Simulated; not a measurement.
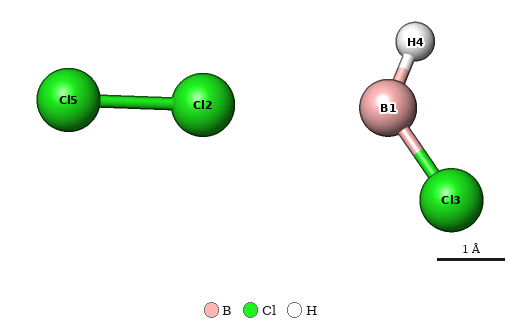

Figure 1. The starting structure (ball-and-stick view, seen at a tilt; atoms are numbered from 1 in the order of the input).

**Molecular dynamics, with input and output: BHCl3 (part 1 of 3)**

The run: molecular dynamics of BHCl3, multiplicity 2. Method and program: UHF/def2-SVP.

It belongs to a series of runs on one base structure; here: dynamics from the highest image of the converged band. Figures and captions count atoms from 1; the log counts them from 0 in places.

The program's output
```
Engine: dft, x86_64-unknown-linux-gnu
Functional definition: HF
  exchange = exact_x
  correlation = 0
728 factors; integrals over basis functions are off by at most 4.2e-4 eV
mean field evaluation 1: about -38180.2056 eV, gradient 1.4e1 eV
mean field evaluation 2: about -38180.3308 eV, gradient 1.4e1 eV
mean field evaluation 4: about -38183.1249 eV, gradient 3.6e0 eV
mean field evaluation 8: about -38183.6057 eV, gradient 9.1e-1 eV
mean field evaluation 16: about -38183.6345 eV, gradient 2.2e-5 eV
mean field evaluation 32: about -38180.2034 eV, gradient 1.4e1 eV
mean field -38183.63447308 eV, -1403.2226850888 hartree, gradient 2.2e-5 eV, S^2 0.796054; 1 other end points of the search recorded, 0 dependent functions left out
the calculation of the forces begins
reference -38183.63447308 eV, -1403.2226850888 hartree; 29, 28 occupied and 44, 45 virtual orbitals, 728 factors
md step     0: t =     0.00 fs  T =   300.0 K  F+E_penalty+E_count = -38183.63447308 eV  E_kin = 0.116334 eV  conserved = -38183.51813908 eV  (119 SCF iters)
these checks for a lower state are left out or cut short: starts, cluster_reference, orbital_swaps, neighbouring_geometries, increment
728 factors; integrals over basis functions are off by at most 4.2e-4 eV
mean field -38183.63382337 eV, -1403.2226612121 hartree, gradient 4.5e-5 eV, S^2 0.795672; 0 other end points of the search recorded, 0 dependent functions left out
the calculation of the forces begins
reference -38183.63382337 eV, -1403.2226612121 hartree; 29, 28 occupied and 44, 45 virtual orbitals, 728 factors
md step     1: t =     0.50 fs  T =   298.3 K  F+E_penalty+E_count = -38183.63382337 eV  E_kin = 0.115685 eV  conserved = -38183.51813867 eV  (65 SCF iters)
[... from here on the SCF iterations and repeated set-up lines of each step are left out, up to the last step ...]
md step     2: t =     1.00 fs  T =   293.4 K  F+E_penalty+E_count = -38183.63192236 eV  E_kin = 0.113788 eV  conserved = -38183.51813432 eV  (66 SCF iters)
md step     3: t =     1.50 fs  T =   285.5 K  F+E_penalty+E_count = -38183.62884723 eV  E_kin = 0.110720 eV  conserved = -38183.51812706 eV  (66 SCF iters)
md step     4: t =     2.00 fs  T =   274.9 K  F+E_penalty+E_count = -38183.62472402 eV  E_kin = 0.106606 eV  conserved = -38183.51811768 eV  (65 SCF iters)
md step     5: t =     2.50 fs  T =   262.0 K  F+E_penalty+E_count = -38183.61971052 eV  E_kin = 0.101603 eV  conserved = -38183.51810748 eV  (65 SCF iters)
md step     6: t =     3.00 fs  T =   247.3 K  F+E_penalty+E_count = -38183.61397792 eV  E_kin = 0.095881 eV  conserved = -38183.51809722 eV  (66 SCF iters)
md step     7: t =     3.50 fs  T =   231.1 K  F+E_penalty+E_count = -38183.60769942 eV  E_kin = 0.089612 eV  conserved = -38183.51808730 eV  (65 SCF iters)
md step     8: t =     4.00 fs  T =   214.0 K  F+E_penalty+E_count = -38183.60104619 eV  E_kin = 0.082969 eV  conserved = -38183.51807691 eV  (64 SCF iters)
md step     9: t =     4.50 fs  T =   196.3 K  F+E_penalty+E_count = -38183.59419370 eV  E_kin = 0.076128 eV  conserved = -38183.51806564 eV  (67 SCF iters)
md step    10: t =     5.00 fs  T =   178.7 K  F+E_penalty+E_count = -38183.58733040 eV  E_kin = 0.069278 eV  conserved = -38183.51805288 eV  (65 SCF iters)
md step    11: t =     5.50 fs  T =   161.5 K  F+E_penalty+E_count = -38183.58066676 eV  E_kin = 0.062628 eV  conserved = -38183.51803851 eV  (65 SCF iters)
md step    12: t =     6.00 fs  T =   145.5 K  F+E_penalty+E_count = -38183.57443763 eV  E_kin = 0.056415 eV  conserved = -38183.51802292 eV  (63 SCF iters)
md step    13: t =     6.50 fs  T =   131.2 K  F+E_penalty+E_count = -38183.56889576 eV  E_kin = 0.050889 eV  conserved = -38183.51800714 eV  (66 SCF iters)
md step    14: t =     7.00 fs  T =   119.4 K  F+E_penalty+E_count = -38183.56429556 eV  E_kin = 0.046303 eV  conserved = -38183.51799263 eV  (63 SCF iters)
md step    15: t =     7.50 fs  T =   110.6 K  F+E_penalty+E_count = -38183.56086986 eV  E_kin = 0.042889 eV  conserved = -38183.51798107 eV  (65 SCF iters)
md step    16: t =     8.00 fs  T =   105.3 K  F+E_penalty+E_count = -38183.55880407 eV  E_kin = 0.040830 eV  conserved = -38183.51797389 eV  (63 SCF iters)
md step    17: t =     8.50 fs  T =   103.8 K  F+E_penalty+E_count = -38183.55821330 eV  E_kin = 0.040241 eV  conserved = -38183.51797208 eV  (63 SCF iters)
md step    18: t =     9.00 fs  T =   106.1 K  F+E_penalty+E_count = -38183.55912675 eV  E_kin = 0.041151 eV  conserved = -38183.51797596 eV  (61 SCF iters)
md step    19: t =     9.50 fs  T =   112.2 K  F+E_penalty+E_count = -38183.56148273 eV  E_kin = 0.043498 eV  conserved = -38183.51798509 eV  (65 SCF iters)
md step    20: t =    10.00 fs  T =   121.6 K  F+E_penalty+E_count = -38183.56513542 eV  E_kin = 0.047137 eV  conserved = -38183.51799840 eV  (64 SCF iters)
md step    21: t =    10.50 fs  T =   133.7 K  F+E_penalty+E_count = -38183.56987195 eV  E_kin = 0.051858 eV  conserved = -38183.51801433 eV  (64 SCF iters)
md step    22: t =    11.00 fs  T =   148.0 K  F+E_penalty+E_count = -38183.57543657 eV  E_kin = 0.057405 eV  conserved = -38183.51803121 eV  (65 SCF iters)
md step    23: t =    11.50 fs  T =   163.8 K  F+E_penalty+E_count = -38183.58155724 eV  E_kin = 0.063510 eV  conserved = -38183.51804752 eV  (74 SCF iters)
md step    24: t =    12.00 fs  T =   180.3 K  F+E_penalty+E_count = -38183.58796947 eV  E_kin = 0.069907 eV  conserved = -38183.51806221 eV  (64 SCF iters)
md step    25: t =    12.50 fs  T =   196.9 K  F+E_penalty+E_count = -38183.59443308 eV  E_kin = 0.076358 eV  conserved = -38183.51807488 eV  (63 SCF iters)
md step    26: t =    13.00 fs  T =   213.1 K  F+E_penalty+E_count = -38183.60073913 eV  E_kin = 0.082654 eV  conserved = -38183.51808560 eV  (65 SCF iters)
md step    27: t =    13.50 fs  T =   228.5 K  F+E_penalty+E_count = -38183.60670824 eV  E_kin = 0.088613 eV  conserved = -38183.51809496 eV  (67 SCF iters)
md step    28: t =    14.00 fs  T =   242.6 K  F+E_penalty+E_count = -38183.61218201 eV  E_kin = 0.094079 eV  conserved = -38183.51810338 eV  (67 SCF iters)
md step    29: t =    14.50 fs  T =   255.0 K  F+E_penalty+E_count = -38183.61701451 eV  E_kin = 0.098903 eV  conserved = -38183.51811166 eV  (67 SCF iters)
md step    30: t =    15.00 fs  T =   265.5 K  F+E_penalty+E_count = -38183.62106544 eV  E_kin = 0.102946 eV  conserved = -38183.51811951 eV  (68 SCF iters)
md step    31: t =    15.50 fs  T =   273.5 K  F+E_penalty+E_count = -38183.62420253 eV  E_kin = 0.106076 eV  conserved = -38183.51812632 eV  (65 SCF iters)
md step    32: t =    16.00 fs  T =   279.0 K  F+E_penalty+E_count = -38183.62631057 eV  E_kin = 0.108180 eV  conserved = -38183.51813105 eV  (65 SCF iters)
md step    33: t =    16.50 fs  T =   281.5 K  F+E_penalty+E_count = -38183.62730627 eV  E_kin = 0.109173 eV  conserved = -38183.51813300 eV  (67 SCF iters)
md step    34: t =    17.00 fs  T =   281.1 K  F+E_penalty+E_count = -38183.62715254 eV  E_kin = 0.109021 eV  conserved = -38183.51813133 eV  (66 SCF iters)
md step    35: t =    17.50 fs  T =   277.8 K  F+E_penalty+E_count = -38183.62586972 eV  E_kin = 0.107744 eV  conserved = -38183.51812594 eV  (123 SCF iters)
md step    36: t =    18.00 fs  T =   271.9 K  F+E_penalty+E_count = -38183.62353805 eV  E_kin = 0.105421 eV  conserved = -38183.51811714 eV  (64 SCF iters)
md step    37: t =    18.50 fs  T =   263.5 K  F+E_penalty+E_count = -38183.62029130 eV  E_kin = 0.102185 eV  conserved = -38183.51810595 eV  (65 SCF iters)
md step    38: t =    19.00 fs  T =   253.3 K  F+E_penalty+E_count = -38183.61630185 eV  E_kin = 0.098208 eV  conserved = -38183.51809355 eV  (68 SCF iters)
md step    39: t =    19.50 fs  T =   241.6 K  F+E_penalty+E_count = -38183.61176127 eV  E_kin = 0.093680 eV  conserved = -38183.51808127 eV  (63 SCF iters)
md step    40: t =    20.00 fs  T =   229.0 K  F+E_penalty+E_count = -38183.60685960 eV  E_kin = 0.088789 eV  conserved = -38183.51807021 eV  (64 SCF iters)
md step    41: t =    20.50 fs  T =   215.9 K  F+E_penalty+E_count = -38183.60176802 eV  E_kin = 0.083707 eV  conserved = -38183.51806108 eV  (65 SCF iters)
md step    42: t =    21.00 fs  T =   202.6 K  F+E_penalty+E_count = -38183.59662765 eV  E_kin = 0.078574 eV  conserved = -38183.51805395 eV  (66 SCF iters)
md step    43: t =    21.50 fs  T =   189.5 K  F+E_penalty+E_count = -38183.59154694 eV  E_kin = 0.073498 eV  conserved = -38183.51804877 eV  (65 SCF iters)
md step    44: t =    22.00 fs  T =   176.8 K  F+E_penalty+E_count = -38183.58660581 eV  E_kin = 0.068561 eV  conserved = -38183.51804470 eV  (69 SCF iters)
md step    45: t =    22.50 fs  T =   164.6 K  F+E_penalty+E_count = -38183.58186731 eV  E_kin = 0.063826 eV  conserved = -38183.51804086 eV  (64 SCF iters)
md step    46: t =    23.00 fs  T =   153.1 K  F+E_penalty+E_count = -38183.57739160 eV  E_kin = 0.059355 eV  conserved = -38183.51803639 eV  (63 SCF iters)
md step    47: t =    23.50 fs  T =   142.4 K  F+E_penalty+E_count = -38183.57324914 eV  E_kin = 0.055218 eV  conserved = -38183.51803077 eV  (65 SCF iters)
md step    48: t =    24.00 fs  T =   132.8 K  F+E_penalty+E_count = -38183.56952867 eV  E_kin = 0.051505 eV  conserved = -38183.51802402 eV  (62 SCF iters)
md step    49: t =    24.50 fs  T =   124.6 K  F+E_penalty+E_count = -38183.56633716 eV  E_kin = 0.048321 eV  conserved = -38183.51801665 eV  (65 SCF iters)
md step    50: t =    25.00 fs  T =   118.1 K  F+E_penalty+E_count = -38183.56379086 eV  E_kin = 0.045781 eV  conserved = -38183.51800971 eV  (63 SCF iters)
md step    51: t =    25.50 fs  T =   113.5 K  F+E_penalty+E_count = -38183.56199909 eV  E_kin = 0.043995 eV  conserved = -38183.51800442 eV  (61 SCF iters)
md step    52: t =    26.00 fs  T =   111.0 K  F+E_penalty+E_count = -38183.56104512 eV  E_kin = 0.043043 eV  conserved = -38183.51800183 eV  (64 SCF iters)
md step    53: t =    26.50 fs  T =   110.8 K  F+E_penalty+E_count = -38183.56096963 eV  E_kin = 0.042967 eV  conserved = -38183.51800251 eV  (67 SCF iters)
md step    54: t =    27.00 fs  T =   112.8 K  F+E_penalty+E_count = -38183.56176204 eV  E_kin = 0.043756 eV  conserved = -38183.51800634 eV  (64 SCF iters)
md step    55: t =    27.50 fs  T =   116.9 K  F+E_penalty+E_count = -38183.56336233 eV  E_kin = 0.045350 eV  conserved = -38183.51801253 eV  (63 SCF iters)
md step    56: t =    28.00 fs  T =   122.9 K  F+E_penalty+E_count = -38183.56567332 eV  E_kin = 0.047653 eV  conserved = -38183.51801988 eV  (66 SCF iters)
md step    57: t =    28.50 fs  T =   130.4 K  F+E_penalty+E_count = -38183.56857955 eV  E_kin = 0.050552 eV  conserved = -38183.51802710 eV  (66 SCF iters)
md step    58: t =    29.00 fs  T =   139.1 K  F+E_penalty+E_count = -38183.57196740 eV  E_kin = 0.053934 eV  conserved = -38183.51803320 eV  (66 SCF iters)
md step    59: t =    29.50 fs  T =   148.8 K  F+E_penalty+E_count = -38183.57574094 eV  E_kin = 0.057703 eV  conserved = -38183.51803770 eV  (63 SCF iters)
md step    60: t =    30.00 fs  T =   159.3 K  F+E_penalty+E_count = -38183.57982948 eV  E_kin = 0.061789 eV  conserved = -38183.51804071 eV  (62 SCF iters)
md step    61: t =    30.50 fs  T =   170.6 K  F+E_penalty+E_count = -38183.58418576 eV  E_kin = 0.066143 eV  conserved = -38183.51804292 eV  (64 SCF iters)
md step    62: t =    31.00 fs  T =   182.4 K  F+E_penalty+E_count = -38183.58877568 eV  E_kin = 0.070730 eV  conserved = -38183.51804527 eV  (65 SCF iters)
md step    63: t =    31.50 fs  T =   194.7 K  F+E_penalty+E_count = -38183.59356344 eV  E_kin = 0.075515 eV  conserved = -38183.51804873 eV  (69 SCF iters)
md step    64: t =    32.00 fs  T =   207.4 K  F+E_penalty+E_count = -38183.59849604 eV  E_kin = 0.080442 eV  conserved = -38183.51805405 eV  (67 SCF iters)
md step    65: t =    32.50 fs  T =   220.3 K  F+E_penalty+E_count = -38183.60349123 eV  E_kin = 0.085430 eV  conserved = -38183.51806160 eV  (67 SCF iters)
md step    66: t =    33.00 fs  T =   233.0 K  F+E_penalty+E_count = -38183.60843217 eV  E_kin = 0.090361 eV  conserved = -38183.51807118 eV  (64 SCF iters)
md step    67: t =    33.50 fs  T =   245.2 K  F+E_penalty+E_count = -38183.61317042 eV  E_kin = 0.095088 eV  conserved = -38183.51808209 eV  (65 SCF iters)
md step    68: t =    34.00 fs  T =   256.4 K  F+E_penalty+E_count = -38183.61753712 eV  E_kin = 0.099444 eV  conserved = -38183.51809325 eV  (66 SCF iters)
md step    69: t =    34.50 fs  T =   266.3 K  F+E_penalty+E_count = -38183.62136032 eV  E_kin = 0.103257 eV  conserved = -38183.51810338 eV  (66 SCF iters)
md step    70: t =    35.00 fs  T =   274.3 K  F+E_penalty+E_count = -38183.62448544 eV  E_kin = 0.106374 eV  conserved = -38183.51811128 eV  (66 SCF iters)
md step    71: t =    35.50 fs  T =   280.3 K  F+E_penalty+E_count = -38183.62679409 eV  E_kin = 0.108678 eV  conserved = -38183.51811606 eV  (67 SCF iters)
md step    72: t =    36.00 fs  T =   283.9 K  F+E_penalty+E_count = -38183.62821753 eV  E_kin = 0.110100 eV  conserved = -38183.51811751 eV  (64 SCF iters)
md step    73: t =    36.50 fs  T =   285.3 K  F+E_penalty+E_count = -38183.62874061 eV  E_kin = 0.110625 eV  conserved = -38183.51811585 eV  (369 SCF iters)
md step    74: t =    37.00 fs  T =   284.4 K  F+E_penalty+E_count = -38183.62839651 eV  E_kin = 0.110284 eV  conserved = -38183.51811218 eV  (115 SCF iters)
md step    75: t =    37.50 fs  T =   281.5 K  F+E_penalty+E_count = -38183.62725189 eV  E_kin = 0.109144 eV  conserved = -38183.51810755 eV  (110 SCF iters)
md step    76: t =    38.00 fs  T =   276.7 K  F+E_penalty+E_count = -38183.62538894 eV  E_kin = 0.107286 eV  conserved = -38183.51810303 eV  (116 SCF iters)
md step    77: t =    38.50 fs  T =   270.2 K  F+E_penalty+E_count = -38183.62288858 eV  E_kin = 0.104789 eV  conserved = -38183.51809944 eV  (111 SCF iters)
md step    78: t =    39.00 fs  T =   262.3 K  F+E_penalty+E_count = -38183.61982001 eV  E_kin = 0.101724 eV  conserved = -38183.51809635 eV  (127 SCF iters)
md step    79: t =    39.50 fs  T =   253.1 K  F+E_penalty+E_count = -38183.61624199 eV  E_kin = 0.098149 eV  conserved = -38183.51809333 eV  (127 SCF iters)
md step    80: t =    40.00 fs  T =   242.7 K  F+E_penalty+E_count = -38183.61221211 eV  E_kin = 0.094123 eV  conserved = -38183.51808932 eV  (121 SCF iters)
md step    81: t =    40.50 fs  T =   231.4 K  F+E_penalty+E_count = -38183.60780299 eV  E_kin = 0.089719 eV  conserved = -38183.51808353 eV  (120 SCF iters)
md step    82: t =    41.00 fs  T =   219.3 K  F+E_penalty+E_count = -38183.60311748 eV  E_kin = 0.085043 eV  conserved = -38183.51807487 eV  (121 SCF iters)
md step    83: t =    41.50 fs  T =   206.9 K  F+E_penalty+E_count = -38183.59830001 eV  E_kin = 0.080237 eV  conserved = -38183.51806351 eV  (121 SCF iters)
md step    84: t =    42.00 fs  T =   194.7 K  F+E_penalty+E_count = -38183.59353635 eV  E_kin = 0.075486 eV  conserved = -38183.51805020 eV  (125 SCF iters)
md step    85: t =    42.50 fs  T =   183.1 K  F+E_penalty+E_count = -38183.58904291 eV  E_kin = 0.071007 eV  conserved = -38183.51803603 eV  (126 SCF iters)
md step    86: t =    43.00 fs  T =   172.8 K  F+E_penalty+E_count = -38183.58504764 eV  E_kin = 0.067025 eV  conserved = -38183.51802270 eV  (121 SCF iters)
md step    87: t =    43.50 fs  T =   164.4 K  F+E_penalty+E_count = -38183.58176480 eV  E_kin = 0.063753 eV  conserved = -38183.51801174 eV  (106 SCF iters)
md step    88: t =    44.00 fs  T =   158.2 K  F+E_penalty+E_count = -38183.57937049 eV  E_kin = 0.061366 eV  conserved = -38183.51800440 eV  (121 SCF iters)
md step    89: t =    44.50 fs  T =   154.7 K  F+E_penalty+E_count = -38183.57798266 eV  E_kin = 0.059981 eV  conserved = -38183.51800141 eV  (119 SCF iters)
md step    90: t =    45.00 fs  T =   153.8 K  F+E_penalty+E_count = -38183.57764968 eV  E_kin = 0.059647 eV  conserved = -38183.51800283 eV  (129 SCF iters)
md step    91: t =    45.50 fs  T =   155.6 K  F+E_penalty+E_count = -38183.57834910 eV  E_kin = 0.060341 eV  conserved = -38183.51800811 eV  (122 SCF iters)
md step    92: t =    46.00 fs  T =   159.8 K  F+E_penalty+E_count = -38183.57999640 eV  E_kin = 0.061980 eV  conserved = -38183.51801621 eV  (122 SCF iters)
md step    93: t =    46.50 fs  T =   166.2 K  F+E_penalty+E_count = -38183.58246141 eV  E_kin = 0.064436 eV  conserved = -38183.51802584 eV  (125 SCF iters)
md step    94: t =    47.00 fs  T =   174.2 K  F+E_penalty+E_count = -38183.58558862 eV  E_kin = 0.067553 eV  conserved = -38183.51803576 eV  (125 SCF iters)
md step    95: t =    47.50 fs  T =   183.5 K  F+E_penalty+E_count = -38183.58921692 eV  E_kin = 0.071172 eV  conserved = -38183.51804504 eV  (123 SCF iters)
md step    96: t =    48.00 fs  T =   193.8 K  F+E_penalty+E_count = -38183.59319458 eV  E_kin = 0.075141 eV  conserved = -38183.51805325 eV  (125 SCF iters)
md step    97: t =    48.50 fs  T =   204.6 K  F+E_penalty+E_count = -38183.59738648 eV  E_kin = 0.079326 eV  conserved = -38183.51806039 eV  (124 SCF iters)
md step    98: t =    49.00 fs  T =   215.6 K  F+E_penalty+E_count = -38183.60167370 eV  E_kin = 0.083607 eV  conserved = -38183.51806693 eV  (122 SCF iters)
md step    99: t =    49.50 fs  T =   226.6 K  F+E_penalty+E_count = -38183.60594665 eV  E_kin = 0.087873 eV  conserved = -38183.51807347 eV  (133 SCF iters)
md step   100: t =    50.00 fs  T =   237.3 K  F+E_penalty+E_count = -38183.61009614 eV  E_kin = 0.092016 eV  conserved = -38183.51808018 eV  (125 SCF iters)
md step   101: t =    50.50 fs  T =   247.4 K  F+E_penalty+E_count = -38183.61400799 eV  E_kin = 0.095920 eV  conserved = -38183.51808754 eV  (132 SCF iters)
md step   102: t =    51.00 fs  T =   256.5 K  F+E_penalty+E_count = -38183.61756151 eV  E_kin = 0.099467 eV  conserved = -38183.51809486 eV  (142 SCF iters)
md step   103: t =    51.50 fs  T =   264.4 K  F+E_penalty+E_count = -38183.62063747 eV  E_kin = 0.102536 eV  conserved = -38183.51810129 eV  (122 SCF iters)
md step   104: t =    52.00 fs  T =   270.8 K  F+E_penalty+E_count = -38183.62313080 eV  E_kin = 0.105025 eV  conserved = -38183.51810588 eV  (127 SCF iters)
md step   105: t =    52.50 fs  T =   275.6 K  F+E_penalty+E_count = -38183.62496533 eV  E_kin = 0.106858 eV  conserved = -38183.51810769 eV  (132 SCF iters)
md step   106: t =    53.00 fs  T =   278.5 K  F+E_penalty+E_count = -38183.62610664 eV  E_kin = 0.108000 eV  conserved = -38183.51810660 eV  (121 SCF iters)
md step   107: t =    53.50 fs  T =   279.7 K  F+E_penalty+E_count = -38183.62656736 eV  E_kin = 0.108465 eV  conserved = -38183.51810263 eV  (131 SCF iters)
md step   108: t =    54.00 fs  T =   279.3 K  F+E_penalty+E_count = -38183.62640560 eV  E_kin = 0.108309 eV  conserved = -38183.51809652 eV  (124 SCF iters)
md step   109: t =    54.50 fs  T =   277.5 K  F+E_penalty+E_count = -38183.62571444 eV  E_kin = 0.107625 eV  conserved = -38183.51808905 eV  (123 SCF iters)
md step   110: t =    55.00 fs  T =   274.7 K  F+E_penalty+E_count = -38183.62460698 eV  E_kin = 0.106526 eV  conserved = -38183.51808146 eV  (124 SCF iters)
md step   111: t =    55.50 fs  T =   271.1 K  F+E_penalty+E_count = -38183.62319853 eV  E_kin = 0.105124 eV  conserved = -38183.51807478 eV  (120 SCF iters)
md step   112: t =    56.00 fs  T =   267.0 K  F+E_penalty+E_count = -38183.62159086 eV  E_kin = 0.103521 eV  conserved = -38183.51806961 eV  (140 SCF iters)
md step   113: t =    56.50 fs  T =   262.5 K  F+E_penalty+E_count = -38183.61986178 eV  E_kin = 0.101796 eV  conserved = -38183.51806626 eV  (129 SCF iters)
md step   114: t =    57.00 fs  T =   257.9 K  F+E_penalty+E_count = -38183.61806111 eV  E_kin = 0.099997 eV  conserved = -38183.51806450 eV  (116 SCF iters)
```

The run behind this (5 atoms in its input) needed 2.3 min of wall time on one thread of AMD EPYC 9R45 (Zen 5), with a peak memory of 0.21 GiB. Launch command: `dft run input.yaml --threads 1 --pin off --max-ram 2048MiB --backend cpu --events-out ev --progress --plain --runs-dir out`. The host was shared, so the time is rough. The program was a development build.
